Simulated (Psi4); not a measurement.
## Run report: CS2, energy and gradient calculation

- system: CS2, multiplicity 3
- method: M06-2X/cc-pVTZ, UKS (Psi4 1.11)

The geometry is that of the parent species in another charge or spin state. The geometry comes from this level: PBE0-D4/def2-TZVP.

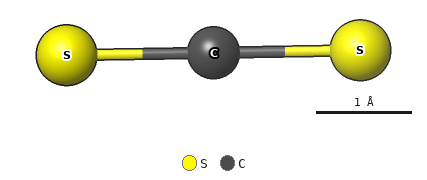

The structure (ball-and-stick view, seen at an oblique angle). Bond lengths as drawn: C–S 1.55 Å.

### Input file (calc.inp)
```
memory 1600 mb

molecule {
  0 3
  S      1.357000    -0.156000     0.729100
  C      0.000000     0.000000     0.000000
  S     -1.357000     0.156000    -0.729100
  units angstrom
  symmetry c1
}

set {
  basis cc-pVTZ
  reference uks
  puream true
  e_convergence 1e-09
  d_convergence 1e-08
  scf_type pk
  dft_radial_points 99
  dft_spherical_points 590
  maxiter 100
}

e_tot, wfn = gradient("m06-2x", return_wfn=True)
```

Command:
```bash
psi4 calc.inp calc.out -n 1
```

### The program's output
```
Psi4 1.11 release

gradient() will perform analytic gradient computation.

   => Loading Basis Set <=

    Name: CC-PVTZ
    Role: ORBITAL
    Keyword: BASIS

         ---------------------------------------------------------
                                   SCF
                              UKS Reference
                        1 Threads,   1525 MiB Core
         ---------------------------------------------------------

  ==> Geometry <==

    Molecular point group: c1
    Full point group: D_inf_h

    Geometry (in Angstrom), charge = 0, multiplicity = 3:

       Center              X                  Y                   Z               Mass
    ------------   -----------------  -----------------  -----------------  -----------------
         S            1.548344861457    -0.000000000000     0.000000000000    31.972071174400
         C            0.000000000000     0.000000000000     0.000000000000    12.000000000000
         S           -1.548344861457     0.000000000000    -0.000000000000    31.972071174400

  Running in c1 symmetry.

  Rotational constants: A = ************  B =      0.10997  C =      0.10997 [cm^-1]
  Rotational constants: A = ************  B =   3296.71222  C =   3296.71222 [MHz]
  Nuclear repulsion =  109.366273386320273

  Charge       = 0
  Multiplicity = 3
  Electrons    = 38
  Nalpha       = 20
  Nbeta        = 18

  ==> Algorithm <==

  SCF Algorithm Type is PK.
  DIIS enabled.
  MOM disabled.
  Fractional occupation disabled.
  Guess Type is SAD.
  Energy threshold   = 1.00e-09
  Density threshold  = 1.00e-08
  Integral threshold = 1.00e-12

  ==> Primary Basis <==

  Basis Set: CC-PVTZ
    Blend: CC-PVTZ
    Number of shells: 34
    Number of basis functions: 98
    Number of Cartesian functions: 113
    Spherical Harmonics?: true
    Max angular momentum: 3

  ==> DFT Potential <==

   => LibXC <=

    Version 7.1.2

   => Composite Functional: M06-2X <=

    Deriv               =              1
    GGA                 =           TRUE
    Meta                =           TRUE

    Exchange Hybrid     =           TRUE
    MP2 Hybrid          =          FALSE

   => Exchange Functionals <=

    1.0000   XC_HYB_MGGA_X_M06_2X

   => Exact (HF) Exchange <=

    0.5400               HF

   => Correlation Functionals <=

    1.0000   XC_MGGA_C_M06_2X

   => LibXC Density Thresholds  <==

    XC_MGGA_C_M06_2X:  1.00E-12
    XC_HYB_MGGA_X_M06_2X:  1.00E-15

   => Molecular Quadrature <=

    Radial Scheme          =       TREUTLER
    Pruning Scheme         =           NONE
    Nuclear Scheme         =       TREUTLER

    Blocking Scheme        =         OCTREE
    BS radius alpha        =              1
    Pruning alpha          =              1
    Radial Points          =             99
    Spherical Points       =            590
    Total Points           =         161280
    Total Blocks           =           1268
    Max Points             =            256
    Max Functions          =             98
    Weights Tolerance      =       1.00E-15

  ==> Integral Setup <==

  Using in-core PK algorithm.
   Calculation information:
      Number of atoms:                   3
      Number of AO shells:              34
      Number of primitives:            146
      Number of atomic orbitals:       113
      Number of basis functions:        98

      Integral cutoff                 1.00e-12
      Number of threads:                 1

  Performing in-core PK
  Using 23537052 doubles for integral storage.
  We computed 176851 shell quartets total.
  Whereas there are 177310 unique shell quartets.

  ==> DiskJK: Disk-Based J/K Matrices <==

    J tasked:                  Yes
    K tasked:                  Yes
    wK tasked:                  No
    Memory [MiB]:              703
    Schwarz Cutoff:          1E-12

  Cached 33.4% of DFT collocation blocks in 0.355 [GiB].

  Minimum eigenvalue in the overlap matrix is 8.5862840435E-04.
  Reciprocal condition number of the overlap matrix is 1.8742898938E-04.
    Using symmetric orthogonalization.

  ==> Pre-Iterations <==

  SCF Guess: Superposition of Atomic Densities via on-the-fly atomic UHF (no occupation information).

   -------------------------
    Irrep   Nso     Nmo
   -------------------------
     A         98      98
   -------------------------
    Total      98      98
   -------------------------

  ==> Iterations <==

                        Total Energy        Delta E     RMS |[F,P]|

   @UKS iter SAD:  -834.24835534436670   -8.34248e+02   0.00000e+00
   @UKS iter   1:  -834.25222784684706   -3.87250e-03   4.52715e-03 DIIS/ADIIS
   @UKS iter   2:  -834.21340238789685    3.88255e-02   4.93541e-03 DIIS/ADIIS
   @UKS iter   3:  -834.33934582944141   -1.25943e-01   8.43266e-04 DIIS/ADIIS
   @UKS iter   4:  -834.34277248911906   -3.42666e-03   1.11269e-04 DIIS/ADIIS
   @UKS iter   5:  -834.34291094892637   -1.38460e-04   3.64766e-05 DIIS
   @UKS iter   6:  -834.34293683389342   -2.58850e-05   1.45649e-05 DIIS
   @UKS iter   7:  -834.34294508520338   -8.25131e-06   5.79380e-06 DIIS
   @UKS iter   8:  -834.34294820368859   -3.11849e-06   5.03815e-06 DIIS
   @UKS iter   9:  -834.34294909565813   -8.91970e-07   5.22267e-06 DIIS
   @UKS iter  10:  -834.34294061039577    8.48526e-06   1.88122e-06 DIIS
   @UKS iter  11:  -834.34293969121734    9.19178e-07   2.73298e-07 DIIS
   @UKS iter  12:  -834.34293968990107    1.31627e-09   3.78491e-08 DIIS
   @UKS iter  13:  -834.34293968991813   -1.70530e-11   8.09219e-09 DIIS
  Energy and wave function converged.

  ==> Post-Iterations <==

   Electrons on quadrature grid:
      Nalpha   =   19.9999999538 ; deviation = -4.617e-08
      Nbeta    =   17.9999999557 ; deviation = -4.426e-08
      Ntotal   =   37.9999999096 ; deviation = -9.043e-08

   @Spin Contamination Metric:   2.438750423E-02
   @S^2 Expected:                2.000000000E+00
   @S^2 Observed:                2.024387504E+00
   @S   Expected:                1.000000000E+00
   @S   Observed:                1.000000000E+00

    Orbital Energies [Eh]
    ---------------------

    Alpha Occupied:

       1A    -89.983809     2A    -89.983805     3A    -10.601735
       4A     -8.317727     5A     -8.317702     6A     -6.242928
       7A     -6.242928     8A     -6.235162     9A     -6.235157
      10A     -6.233065    11A     -6.233060    12A     -0.963052
      13A     -0.871821    14A     -0.594725    15A     -0.498263
      16A     -0.471656    17A     -0.468869    18A     -0.361789
      19A     -0.356781    20A     -0.183542

    Alpha Virtual:

      21A     -0.042111    22A      0.087416    23A      0.155995
      24A      0.231184    25A      0.254003    26A      0.289877
      27A      0.299105    28A      0.301381    29A      0.309620
      30A      0.315550    31A      0.343581    32A      0.344706
      33A      0.383859    34A      0.384942    35A      0.423233
      36A      0.426033    37A      0.430244    38A      0.432209
      39A      0.595488    40A      0.602527    41A      0.678632
      42A      0.688524    43A      0.777532    44A      0.778945
      45A      0.782968    46A      0.898204    47A      1.008114
      48A      1.142522    49A      1.155226    50A      1.315439
      51A      1.510218    52A      1.510264    53A      1.510493
      54A      1.511265    55A      1.583413    56A      1.590511
      57A      1.592124    58A      1.592593    59A      1.609946
      60A      1.610611    61A      1.631245    62A      1.632829
      63A      1.633456    64A      1.642622    65A      1.642840
      66A      1.805464    67A      1.868530    68A      1.868619
      69A      1.875600    70A      1.879579    71A      1.896865
      72A      1.898156    73A      1.909688    74A      1.959666
      75A      1.962271    76A      1.982314    77A      2.315812
      78A      2.322168    79A      2.477404    80A      2.661025
      81A      2.677107    82A      2.684163    83A      2.686604
      84A      2.790463    85A      2.951875    86A      2.974802
      87A      2.998061    88A      3.047449    89A      3.055767
      90A      3.202775    91A      3.210507    92A      3.652407
      93A      3.719840    94A      3.764954    95A      3.768444
      96A      4.218738    97A      5.505561    98A      8.536944

    Beta Occupied:

       1A    -89.976987     2A    -89.976984     3A    -10.596473
       4A     -8.315267     5A     -8.315249     6A     -6.233416
       7A     -6.233411     8A     -6.228148     9A     -6.228147
      10A     -6.225879    11A     -6.225878    12A     -0.933580
      13A     -0.836831    14A     -0.555277    15A     -0.471240
      16A     -0.426549    17A     -0.419148    18A     -0.312020

    Beta Virtual:

      19A     -0.182439    20A     -0.004742    21A     -0.003327
      22A      0.096716    23A      0.149303    24A      0.235037
      25A      0.264957    26A      0.282938    27A      0.297126
      28A      0.301234    29A      0.305925    30A      0.320201
      31A      0.365089    32A      0.366684    33A      0.410624
      34A      0.411996    35A      0.425545    36A      0.435470
      37A      0.444219    38A      0.447310    39A      0.606354
      40A      0.607383    41A      0.688685    42A      0.704666
      43A      0.788093    44A      0.794394    45A      0.794939
      46A      0.914987    47A      1.012773    48A      1.154727
      49A      1.170688    50A      1.325738    51A      1.554890
      52A      1.555628    53A      1.560060    54A      1.561100
      55A      1.619738    56A      1.622604    57A      1.624995
      58A      1.625155    59A      1.627495    60A      1.630533
      61A      1.646738    62A      1.658277    63A      1.665622
      64A      1.668719    65A      1.676448    66A      1.814474
      67A      1.893001    68A      1.897065    69A      1.914855
      70A      1.924916    71A      1.926936    72A      1.927586
      73A      1.938223    74A      1.971634    75A      1.992399
      76A      1.999240    77A      2.330024    78A      2.353528
      79A      2.492094    80A      2.696056    81A      2.696349
      82A      2.697083    83A      2.698320    84A      2.813929
      85A      2.960562    86A      3.024244    87A      3.026442
      88A      3.071919    89A      3.071939    90A      3.203695
      91A      3.245059    92A      3.665131    93A      3.728810
      94A      3.763829    95A      3.788922    96A      4.231593
      97A      5.511347    98A      8.547266

    Final Occupation by Irrep:
              A
    DOCC [    18 ]
    SOCC [     2 ]
    NA   [    20 ]
    NB   [    18 ]

  @UKS Final Energy:  -834.34293968991813

   => Energetics <=

    Nuclear Repulsion Energy =            109.3662733863202732
    One-Electron Energy =               -1367.6920040830050311
    Two-Electron Energy =                 450.8925832575880008
    DFT Exchange-Correlation Energy =     -26.9097922508213578
    Empirical Dispersion Energy =           0.0000000000000000
    VV10 Nonlocal Energy =                  0.0000000000000000
    Total Energy =                       -834.3429396899181256

  UHF NO Occupations:
  HONO-2 :   18  A 1.9900443
  HONO-1 :   20  A 1.0000000
  HONO-0 :   19  A 1.0000000
  LUNO+0 :   21  A 0.0099557
  LUNO+1 :   22  A 0.0008512
  LUNO+2 :   23  A 0.0006929
  LUNO+3 :   24  A 0.0003712

Computation Completed

Properties will be evaluated at   0.000000,   0.000000,   0.000000 [a0]

Properties computed using the SCF density matrix

 Multipole Moments:

 ------------------------------------------------------------------------------------
     Multipole            Electronic (a.u.)      Nuclear  (a.u.)        Total (a.u.)
 ------------------------------------------------------------------------------------

 L = 1.  Multiply by 2.5417464519 to convert [e a0] to [Debye]
 Dipole X            :          0.0000000            0.0000000            0.0000000
 Dipole Y            :         -0.0000000            0.0000000           -0.0000000
 Dipole Z            :         -0.0000000            0.0000000           -0.0000000
 Magnitude           :                                                    0.0000000

 ------------------------------------------------------------------------------------

	total time  =         36 seconds =       0.60 minutes

         ------------------------------------------------------------
                                   SCF GRAD
         ------------------------------------------------------------

  ==> Geometry <==

    Molecular point group: c1
    Full point group: D_inf_h

    Geometry (in Angstrom), charge = 0, multiplicity = 3:

       Center              X                  Y                   Z               Mass
    ------------   -----------------  -----------------  -----------------  -----------------
         S            1.548344861457    -0.000000000000     0.000000000000    31.972071174400
         C            0.000000000000     0.000000000000     0.000000000000    12.000000000000
         S           -1.548344861457     0.000000000000    -0.000000000000    31.972071174400

  Nuclear repulsion =  109.366273386320273

  ==> Basis Set <==

  Basis Set: CC-PVTZ
    Blend: CC-PVTZ
    Number of shells: 34
    Number of basis functions: 98
    Number of Cartesian functions: 113
    Spherical Harmonics?: true
    Max angular momentum: 3

  ==> DirectJKGrad: Integral-Direct SCF Gradients <==

    Gradient:                    1
    J tasked:                  Yes
    K tasked:                  Yes
    wK tasked:                  No
    Integrals threads:           1
    Schwarz Cutoff:          1E-12

  ==> DFT Potential <==

   => LibXC <=

    Version 7.1.2

   => Composite Functional: M06-2X <=

    Deriv               =              1
    GGA                 =           TRUE
    Meta                =           TRUE

    Exchange Hybrid     =           TRUE
    MP2 Hybrid          =          FALSE

   => Exchange Functionals <=

    1.0000   XC_HYB_MGGA_X_M06_2X

   => Exact (HF) Exchange <=

    0.5400               HF

   => Correlation Functionals <=

    1.0000   XC_MGGA_C_M06_2X

   => LibXC Density Thresholds  <==

    XC_MGGA_C_M06_2X:  1.00E-12
    XC_HYB_MGGA_X_M06_2X:  1.00E-15

   => Molecular Quadrature <=

    Radial Scheme          =       TREUTLER
    Pruning Scheme         =           NONE
    Nuclear Scheme         =       TREUTLER

    Blocking Scheme        =         OCTREE
    BS radius alpha        =              1
    Pruning alpha          =              1
    Radial Points          =             99
    Spherical Points       =            590
    Total Points           =         161280
    Total Blocks           =           1268
    Max Points             =            256
    Max Functions          =             98
    Weights Tolerance      =       1.00E-15

  -Total Gradient:
     Atom            X                  Y                   Z
    ------   -----------------  -----------------  -----------------
       1       -0.049405825358    -0.000000000000     0.000000000000
       2       -0.000000000008    -0.000000000000     0.000000000000
       3        0.049405825367     0.000000000000    -0.000000000000

	total time  =         28 seconds =       0.47 minutes

    Psi4 run time: 0:01:04.43
```

### Key numbers

| quantity | value |
| --- | --- |
| outcome | converged |
| total energy | −834.342940 hartree |
| basis functions | 98 |
| largest force | 2.541 eV/Å |
| ⟨S²⟩ | 2.024 |
| dipole moment | 0.00 D |
| hardware | 1 thread of Intel Xeon @ 2.90GHz (Ice Lake), 64 GiB of memory available, shared host |
| wall time | 66 s |
| peak memory | 0.94 GiB |
